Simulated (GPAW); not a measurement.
# What passes: one Ga atom in an Al chain

The transmission of one Ga atom in an Al chain, at zero bias (LDA in GPAW, DZP basis). The grey steps count the channels that the perfect lead has open at each energy, the most that could pass. The atoms stand where they were built, without relaxation. Both spins are treated alike.

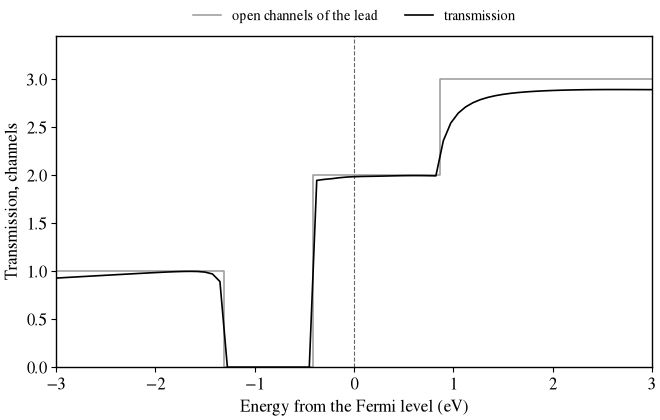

At the Fermi level the lead offers two channels for each spin, of which 1.99 get through. That makes a conductance of 1.99 G₀ (G₀ = 2e²/h). From 1.6 to 3.0 eV over 95 % of what the lead offers passes. The leads are straight, evenly spaced chains, which a free chain of such atoms needn't be.

Unless a measurement is named, the values are calculated.

The run (GPAW, transmission, LDA, LCAO, Al12Ga, 13 atoms, k-mesh 1×1×3, basis dzp, transverse mesh 1×1) took 61 s on 1 thread of Arm Neoverse V1, shared host.
